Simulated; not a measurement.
# FeNi3: a trial structure relaxed, part 2 of 2

Aim: relax a trial structure of FeNi3 and see where it ends.

DFT PBE, scalar-relativistic, plane waves, PAW.

## (4) Full relaxation

The end of the coarse run is made exact in the group found at a tolerance of 0.06 Å and reduced to its primitive cell.

The input, input.yaml:

```yaml
crystal:
  lattice:
    - [4.8446920336, 0.0, 0.0]
    - [-2.4223460168, 4.1956263746, 0.0]
    - [0.0, 0.0, 2.3775297363]
  atoms:
    - { symbol: Fe, position: [0.0, 0.0, 0.5], spin: 2.95 }
    - { symbol: Ni, position: [0.5, 0.0, 0.5], spin: 0.53 }
    - { symbol: Ni, position: [0.0, 0.5, 0.5], spin: 0.53 }
    - { symbol: Ni, position: [0.5, 0.5, 0.5], spin: 0.53 }
basis:
  ecutwfc: 420
kpoints:
  mp_grid: { grid: [12, 12, 20] }
hamiltonian:
  xc: pbe
scf:
  occupations: { method: gaussian, width: 0.1 }
output:
  forces: true
  stress: true
  eigenvalues: true
  populations: true
  write_density: true
  write_potential: true
  elf: true
  volumetric_format: npy
magnetization:
  spin_polarized: true
relax:
  adjacent_minimum: "off"
  f_tol: 0.01
  max_steps: 80
  cell: { stress_tol: 0.05 }
```

Run with:

```bash
dft run input.yaml --threads 1 --pin off --max-ram 2560MiB --backend cpu --events-out ev --progress --plain --runs-dir out
```

Standard output:

```text
Warning: RAYON_NUM_THREADS=1 ignored (pool sized by the plan → 1); use --threads N
Engine: dft, aarch64-unknown-linux-gnu
Pseudopotentials: kind: paw
Pseudopotential: Fe, paw, valence charge 16, recommended cutoff 420 eV (normal), Fe.paw
Pseudopotential: Ni, paw, valence charge 18, recommended cutoff 420 eV (normal), Ni.paw
Functional definition: PBE
  parameter kappa = 0.804
  parameter beta = 0.06672455060314922
  exchange = pbe_x(kappa = kappa, mu = beta*pi^2/3)
  correlation = pbe_c(beta = beta)
Crystal: 4 atoms, lattice volume = 48.327 Å³
Basis set: ecut = 420 eV, 937 PW (Γ), exchange–correlation on 72×72×32 points (8 copies of the dense FFT grid, shifted against one another)
Bands: 45, of which v1, the nominal top of the filled ones, is band 35 counted from 1 (34 counted from 0)
Symmetry: 24 space group operations
Space group: P6/mmm (ITA 191), of the structure as read, at distance tolerance 3.6e-5 Å
Magnetic group: BNS 191.233 (UNI 1463), of the structure as read, at distance tolerance 3.6e-5 Å
k-points: 209 of 2880
Non-local potential: Fe, projectors of the file, l = 0: 3, l = 1: 2, l = 2: 3, l = 3: 1
Non-local potential: Ni, projectors of the file, l = 0: 3, l = 1: 2, l = 2: 3, l = 3: 1
PAW form: soft (Blöchl's): semilocal exchange-correlation on the pseudo side does not see the compensation charge
PAW one-centre angular grid: Fe, 590 points (default); XC on 64 Gauss nodes
PAW one-centre angular grid: Ni, 590 points (default); XC on 64 Gauss nodes
Initial density: superposition of atomic densities (chi_scale 0.1, normalization cell)
Starting moments: Σ|m| = 4.54 μB on 4 of 4 sites
Initial wavefunctions: pseudopotential atomic-orbital guess
Functional: x = pbe(κ = 0.804, μ = 0.2195149727645171), c = pbe(β = 0.06672455060314922)
iter 1 solved again at ethr=1.84e-3 eV; its pass at ethr=3.10e-3 eV (dr2=1.29e0 eV) is discarded
SCF iter   1: F=—  HF=-21994.647733 eV  |F-HF|=—  |Δ(HF+E_count)|=         —  Δρ=4.89e-2 (↑2.62e-2 ↓4.89e-2)  dr2=1.29e0  dr2_m=1.73e-1  M=4.429 μB ∫|m|=4.545 μB  β_m=0.30  ethr=1.84e-3  ⟨swp⟩=1.6  Hψ=80258  notcnv=0
Mixer restart at iter 1: flushing history
preconditioner: auto → Kerker (q_TF=auto, 2.902 Å⁻¹)  [metal: Δε(μ)=0.001 eV  Ē_g=7.416 eV  σ=0.100 eV  W_gap=0.01  n_scr=14 (ndim 8)  ℏωp=32.9 eV  f_vac=0.000  D(μ)=7.22/eV (n_scr^D=104)]
spin=Collinear: Kerker preconditioning applied to the charge; magnetization (m = ρ↑ − ρ↓) channel mixes plain (no charge-response kernel on spin).
SCF iter   2: F=—  HF=-21994.905205 eV  |F-HF|=—  |Δ(HF+E_count)|=   2.57e-1  Δρ=2.43e-2 (↑2.43e-2 ↓2.26e-2)  dr2=3.27e-1  dr2_m=1.20e-1  M=4.464 μB ∫|m|=4.617 μB  β_m=0.35  ethr=1.84e-3  ⟨swp⟩=2.6  Hψ=29985  notcnv=0
SCF iter   3: F=—  HF=-21996.177263 eV  |F-HF|=—  |Δ(HF+E_count)|=    1.27e0  Δρ=2.16e-2 (↑2.16e-2 ↓1.42e-2)  dr2=2.09e-1  dr2_m=7.00e-2  M=4.466 μB ∫|m|=4.648 μB  β_m=0.46  ethr=4.67e-4  ⟨swp⟩=2.5  Hψ=28943  notcnv=0  defer=1004
SCF iter   4: F=—  HF=-21997.513535 eV  |F-HF|=—  |Δ(HF+E_count)|=         —  Δρ=2.23e-2 (↑2.23e-2 ↓1.26e-2)  dr2=3.83e-1  dr2_m=2.82e-2  M=4.501 μB ∫|m|=4.736 μB  β_m=0.68  ethr=2.99e-4  ⟨swp⟩=2.4  Hψ=30582  notcnv=0  defer=1219
Mixer restart at iter 4: flushing history
SCF iter   5: F=—  HF=-21997.996593 eV  |F-HF|=—  |Δ(HF+E_count)|=   4.83e-1  Δρ=1.25e-2 (↑7.78e-3 ↓1.25e-2)  dr2=8.81e-2  dr2_m=7.46e-3  M=4.466 μB ∫|m|=4.737 μB  β_m=0.61  ethr=2.99e-4  ⟨swp⟩=2.8  Hψ=36931  notcnv=0  defer=1233
SCF iter   6: F=—  HF=-21998.004268 eV  |F-HF|=—  |Δ(HF+E_count)|=   7.68e-3  Δρ=1.06e-2 (↑9.65e-3 ↓1.06e-2)  dr2=1.57e-1  dr2_m=1.12e-3  M=4.412 μB ∫|m|=4.698 μB  β_m=0.61  ethr=1.26e-4  ⟨swp⟩=2.3  Hψ=37332  notcnv=0  defer=1236
SCF iter   7: F=—  HF=-21998.043644 eV  |F-HF|=—  |Δ(HF+E_count)|=   3.94e-2  Δρ=2.42e-3 (↑2.42e-3 ↓2.33e-3)  dr2=6.43e-3  dr2_m=1.07e-3  M=4.368 μB ∫|m|=4.675 μB  β_m=0.74  ethr=1.26e-4  ⟨swp⟩=2.0  Hψ=29636  notcnv=0  defer=1236
SCF iter   8: F=—  HF=-21998.043383 eV  |F-HF|=—  |Δ(HF+E_count)|=   2.61e-4  Δρ=1.64e-3 (↑1.18e-3 ↓1.64e-3)  dr2=3.30e-3  dr2_m=1.35e-4  M=4.371 μB ∫|m|=4.680 μB  β_m=0.79  ethr=9.18e-6  ⟨swp⟩=2.0  Hψ=29860  notcnv=0  defer=1233
SCF iter   9: F=—  HF=-21998.044410 eV  |F-HF|=—  |Δ(HF+E_count)|=   1.03e-3  Δρ=2.25e-3 (↑2.25e-3 ↓1.97e-3)  dr2=3.82e-3  dr2_m=3.05e-4  M=4.353 μB ∫|m|=4.665 μB  β_m=0.69  ethr=4.72e-6  ⟨swp⟩=2.0  Hψ=33565  notcnv=0  defer=1233
SCF iter  10: F=—  HF=-21998.043457 eV  |F-HF|=—  |Δ(HF+E_count)|=   9.53e-4  Δρ=6.13e-4 (↑6.13e-4 ↓3.46e-4)  dr2=1.84e-4  dr2_m=1.72e-5  M=4.356 μB ∫|m|=4.668 μB  β_m=0.85  ethr=4.72e-6  ⟨swp⟩=2.1  Hψ=25403  notcnv=0  defer=1231
SCF iter  11: F=—  HF=-21998.043414 eV  |F-HF|=—  |Δ(HF+E_count)|=   4.33e-5  Δρ=2.67e-4 (↑2.67e-4 ↓2.22e-4)  dr2=6.01e-5  dr2_m=6.13e-6  M=4.355 μB ∫|m|=4.668 μB  β_m=0.92  ethr=2.63e-7  ⟨swp⟩=2.4  Hψ=28578  notcnv=0  defer=1231
SCF iter  12: F=—  HF=-21998.043412 eV  |F-HF|=—  |Δ(HF+E_count)|=   1.86e-6  Δρ=1.28e-4 (↑8.03e-5 ↓1.28e-4)  dr2=1.60e-5  dr2_m=4.46e-7  M=4.356 μB ∫|m|=4.668 μB  β_m=0.89  ethr=8.59e-8  ⟨swp⟩=2.0  Hψ=30134  notcnv=0  defer=1231
SCF iter  13: F=—  HF=-21998.043411 eV  |F-HF|=—  |Δ(HF+E_count)|=   7.08e-7  Δρ=4.04e-5 (↑2.24e-5 ↓4.04e-5)  dr2=1.29e-6  dr2_m=8.01e-8  M=4.356 μB ∫|m|=4.668 μB  β_m=0.95  ethr=2.28e-8  ⟨swp⟩=2.3  Hψ=25210  notcnv=0  defer=1231
SCF iter  14: F=—  HF=-21998.043411 eV  |F-HF|=—  |Δ(HF+E_count)|=   1.06e-8  Δρ=1.33e-5 (↑5.56e-6 ↓1.33e-5)  dr2=1.09e-7  dr2_m=8.86e-9  M=4.355 μB ∫|m|=4.668 μB  β_m=0.97  ethr=1.85e-9  ⟨swp⟩=1.8  Hψ=23759  notcnv=0  defer=1231
SCF iter  15: F=—  HF=-21998.043411 eV  |F-HF|=—  |Δ(HF+E_count)|=   1.24e-8  Δρ=5.09e-6 (↑5.09e-6 ↓2.48e-6)  dr2=1.18e-8  dr2_m=2.48e-9  M=4.355 μB ∫|m|=4.667 μB  β_m=0.94  ethr=1.55e-10  ⟨swp⟩=2.0  Hψ=29742  notcnv=0  defer=1231
SCF iter  16: F=-21998.043411 eV  HF=-21998.043411 eV  |F-HF|=5.47e-8  |Δ(HF+E_count)|=  2.98e-10  Δρ=7.97e-6 (↑3.10e-6 ↓7.97e-6)  dr2=5.76e-8  dr2_m=2.82e-9  M=4.355 μB ∫|m|=4.667 μB  ethr=1.69e-11  ⟨swp⟩=10.9  Hψ=120381  notcnv=0
SCF 1 converged in 16 iterations: F = -21998.043411 eV  dr2 = 5.76e-8
relax step   1: F+E_penalty+E_count = -21998.04341122 eV  Δ(F+E_penalty+E_count) = +0.000e0 eV  max|allowed force component| = 1.946e-29 eV/Å  Δτ_max = 0.0000 Å  P = +0.604 GPa  Ω = 48.327 Å³  (16 SCF iters, dr2 threshold 1.00e-7 eV, accepted)
[... 14 lines left out ...]
relax step   2: F+E_penalty+E_count = -21998.04381545 eV  Δ(F+E_penalty+E_count) = -4.042e-4 eV  max|allowed force component| = 4.628e-29 eV/Å  Δτ_max = 0.0000 Å  P = +0.340 GPa  Ω = 48.428 Å³  energy of the carried Pulay correction = -4.127e-5 eV  (7 SCF iters, dr2 threshold 4.00e-7 eV, accepted)
[... 11 lines left out ...]
relax step   3: F+E_penalty+E_count = -21998.04401693 eV  Δ(F+E_penalty+E_count) = -2.015e-4 eV  max|allowed force component| = 1.262e-29 eV/Å  Δτ_max = 0.0000 Å  P = +0.010 GPa  Ω = 48.567 Å³  energy of the carried Pulay correction = -9.721e-5 eV  (7 SCF iters, dr2 threshold 4.00e-7 eV, accepted)
[... 15 lines left out ...]
relax step   4: F+E_penalty+E_count = -21998.04411366 eV  Δ(F+E_penalty+E_count) = -9.673e-5 eV  max|allowed force component| = 1.473e-29 eV/Å  Δτ_max = 0.0000 Å  P = +0.007 GPa  Ω = 48.567 Å³  stress off target by 2.98e-2 GPa  SCF on the basis re-selected at this cell (its energy is not comparable with the rows above)  (11 SCF iters)
basis re-selected at this cell: Δ(F+E_penalty+E_count) = -9.673e-5 eV, ΔP = -0.003 GPa vs the last step (what re-selecting the basis moved, of the pressure what is left beyond the Pulay correction that the steps carried, after the strain that the cell walked since its last selection, with what the two solves' SCF thresholds leave and, on support functions, any second-order correction that the steps lacked; it is no measure of the basis error at this ecutwfc). This SCF's stress stands 2.98e-2 GPa from its target on what of the cell is left free (relax.cell.stress_tol is 5.00e-2 GPa) and its largest allowed force component is 1.47e-29 eV/Å (relax.f_tol is 1.00e-2 eV/Å): within both
SCF converged after 11 iterations
Magnetization: 4.4170 μB (37.2085 up, 32.7915 down)
Absolute magnetization: 4.7379 μB (∫|ρ↑−ρ↓|, with the PAW one-centre terms)
Spin contamination: 0.1037 ħ² per cell (⟨S²⟩ above its minimum at these occupations)
Per-site moments (μB) at R_I (Å): [(2.702846677672666, 0.9843222746923352), (0.5905358073451304, 0.9843222746923352), (0.5905358073451307, 0.9843222746923352), (0.5905358073451307, 0.9843222746923352)]
Free energy (F): -21998.044114 eV
Harris-Foulkes:  -21998.044114 eV  (|F-HF|=7.28e-12)
Internal energy: -21998.012165 eV  (E = F + TS)
E sigma→0 (E₀):  -21998.028139 eV
Entropy (-TS):   -0.031949 eV (-7.987 meV/atom)
Fermi energy:    16.208754 eV
--- Per-component energies (eV) ---
  E_band       = -1200.053297
  E_kinetic    = 1195.501820
  E_local      = -13274.013645  (includes V_loc(G=0)·N_el)
  E_nonlocal   = 2134.128855
  E_hartree    = 5553.525686
  E_xc         = -369.453599
  E_vxc        = -475.989742  (∫ρ·V_xc dr)
  E_paw        = -6262.325566  (= ΣΔE_a)
  E_vpaw       = -1886.734676  (= ΣTr[D̂ρ^β])
  E_aug_tail   = 0.002758  (compensation charges beyond the density's cutoff)
  E_ewald      = -10975.378474
  E_smearing   = -0.031949  (= −TS)
  E_closure    = -0.000000  (closes the sum)
  Σ components = -21998.044114   (vs F -21998.044114, Δ=0.00e0)
--- Forces (eV/Å), atoms counted from 1 ---
  atom   1  Fe    -0.00000000     0.00000000     0.00000000
  atom   2  Ni    -0.00000000     0.00000000    -0.00000000
  atom   3  Ni    -0.00000000    -0.00000000     0.00000000
  atom   4  Ni    -0.00000000     0.00000000     0.00000000
  max |Σ_I F_I| component: 4.29e-28 eV/Å
--- Stress (GPa, compression-positive) ---
       -0.005030       0.000000      -0.000000
        0.000000      -0.005030      -0.000000
       -0.000000      -0.000000       0.029805
  P = ⅓ Tr σ = 0.0066 GPa (0.066 kbar)
--- Band table (eV; the first three rows and the last of 418) ---
  k-point 0 ↑: bands = ["-87.1650", "-87.1410", "-87.1410", "-72.4293", "-47.6838", "-47.6838", "-47.6623", "-47.5944", "-47.4714", "-47.4714", "-47.3477", "-47.3294", "-47.3294", "-38.4979", "-38.4979", "-38.2265", "7.8184", "11.4259", "11.4259", "11.8872", "12.1932", "12.9433", "13.2125", "13.2125", "13.9304", "13.9304", "14.2460", "14.2460", "14.7680", "15.3928", "15.3928", "15.5573", "15.8195", "15.8195", "15.9384", "15.9620", "15.9620", "15.9746", "15.9746", "16.1213", "21.4233", "21.4233", "21.7362", "32.7358", "33.1603"]
[... 3 lines left out ...]
--- Relaxed structure (3 steps of the walk, 3 accepted, 1 SCFs on fresh bases) ---
  F+E_penalty+E_count = -21998.04411366 eV   max|allowed force component| = 1.473e-29 eV/Å   (the final SCF, on the basis selected at the relaxed cell)
  cell:  # Å, volume = 48.5670 Å³
    - [4.8478452463064485, 0.0, 0.0]
    - [-2.4239226231532243, 4.198357136917013, 0.0]
    - [0.0, 0.0, 2.3862358174359644]
  atoms:
    - { symbol: Fe, position: [1.6715575966920022e-37, 4.669522680162379e-37, 0.5000000000000001] }
    - { symbol: Ni, position: [0.5, 4.669522680162379e-37, 0.5000000000000001] }
    - { symbol: Ni, position: [0.0, 0.5, 0.5000000000000001] }
    - { symbol: Ni, position: [0.5, 0.5, 0.5000000000000001] }
--- Löwdin populations: 4 sites ---
  site symbol       q [e]    m [muB]
     0     Fe     15.7330     2.8034
     1     Ni     17.8019     0.5771
     2     Ni     17.8019     0.5771
     3     Ni     17.8019     0.5771
  spilling = 0.012306 (of n_electrons = 70.000000)
```

It took 4.7 min on 1 thread of Arm Neoverse V2, shared host; peak memory 0.85 GiB.

The steps of the relaxation:

```
step  energy from step 1 (eV/cell)  largest force component (eV/Å)  pressure (GPa)  volume (Å³)
   1                        0.0000                          0.0000            0.60        48.33
   2                       -0.0004                          0.0000            0.34        48.43
   3                       -0.0006                          0.0000            0.01        48.57
   4                       -0.0007                          0.0000            0.01        48.57
```

Step 1 is the start. Step 4 repeats the geometry before it on a plane-wave basis chosen anew for that cell, so its energy need not be comparable with the rows above.

|  | before | after | change |
| --- | --- | --- | --- |
| a (Å) | 4.845 | 4.848 | +0.1 % |
| b (Å) | 4.845 | 4.848 | +0.1 % |
| c (Å) | 2.378 | 2.386 | +0.4 % |
| volume (Å³/atom) | 12.08 | 12.14 | +0.5 % |
| shortest distance (Å) | 2.378 | 2.386 | +0.4 % |
| space group (0.01 Å) | P6/mmm | P6/mmm | same |

The run keeps the 24 symmetry operations of the start, so it could not have lowered the symmetry.

Site by site:

```tsv
atom	moment in the atom's sphere (μB)	Löwdin electrons
Fe1	2.70	15.73
Ni2	0.59	17.80
Ni3	0.59	17.80
Ni4	0.59	17.80
```

The Löwdin counts miss 0.86 of the 70 electrons, which the atomic orbitals do not span, so they are no charges.

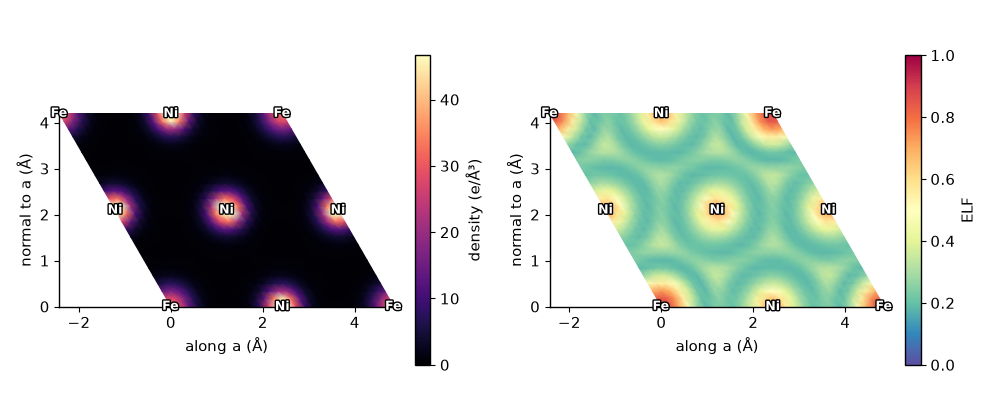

Density (left) and ELF (right) in a lattice plane of the grid's cell (edges 4.85 and 4.85 Å, at 0.500 of the third edge), which holds Fe and Ni. Only atoms in the plane are labelled; the density scale stops at 46.69 e/Å³. Both are smooth fields of the valence electrons: close to the nuclei they are not physical.

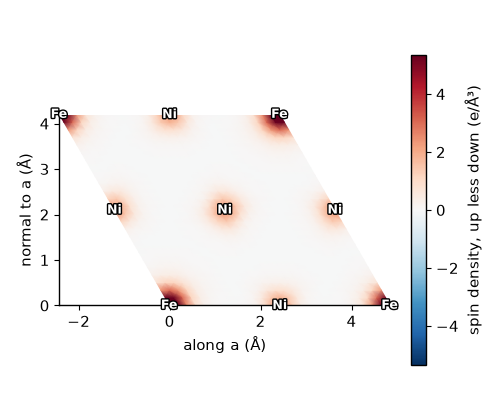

Spin density in a lattice plane of the grid's cell (edges 4.85 and 4.85 Å, at 0.500 of the third edge), which holds Fe and Ni.

## (5) A further run, with the input changed

The input, input.yaml:

```yaml
crystal:
  lattice:
    - [4.8478452463, 0.0, 0.0]
    - [-2.4239226232, 4.1983571369, 0.0]
    - [0.0, 0.0, 2.3862358174]
  atoms:
    - { symbol: Fe, position: [0.0, 0.0, 0.5], spin: 2.0 }
    - { symbol: Ni, position: [0.5, 0.0, 0.5], spin: 0.53 }
    - { symbol: Ni, position: [0.0, 0.5, 0.5], spin: 0.53 }
    - { symbol: Ni, position: [0.5, 0.5, 0.5], spin: 0.53 }
basis:
  ecutwfc: 420
kpoints:
  mp_grid: { grid: [12, 12, 20] }
hamiltonian:
  xc: pbe
scf:
  occupations: { method: gaussian, width: 0.1 }
  max_iter: 60
output:
  forces: true
  eigenvalues: true
  stress: true
```

Run with:

```bash
dft run input.yaml --threads 1 --pin off --max-ram 2560MiB --backend cpu --events-out ev --progress --plain --runs-dir out
```

Standard output:

```text
Error: inconsistent input (magnetization.spin_polarized): false but per-atom `spin:`, `per_species`, `initial_magnetization`, `magnetic_field`, or `spin_locking` is set
```

Run time: 0.03 s. Hardware: 1 thread of Arm Neoverse V2, shared host; peak memory 0.029 GiB.

## (6) Diagnosis

Nothing was computed: the input was turned down at the start. Its message: «inconsistent input (magnetization.spin_polarized): false but per-atom `spin:`, `per_species`, `initial_magnetization`, `magnetic_field`, or `spin_locking` is set»

In the input, magnetization.spin_polarized is missing. The atoms carry spins in the input while the run has one spin channel.

Remedy: set magnetization.spin_polarized to true.

## (7) What came out

What follows sums up all 2 parts. Changes of volume or cell count from the first structure of part 1.

| quantity | value |
| --- | --- |
| symmetry at the end (tolerance 0.05 Å) | space group P6/mmm (No. 191) |
| conventional cell | a = 4.848 Å, b = 4.848 Å, c = 2.386 Å, α = 90.00°, β = 90.00°, γ = 120.00° |
| volume | 12.14 Å³/atom |
| energy over the elements | +0.40 eV/atom |
| gap on the mesh | none (metal) |
| total moment | 4.42 μB/cell |

**Reading.** The space group P6/mmm (No. 191) is kept, and the volume per atom grows by 21.2 % from the first guess. The formation energy is positive, so the separate elements lie lower. No finished test with a distortion of lower symmetry is shown, so the end may be a saddle point. Other magnetic orders were not searched.
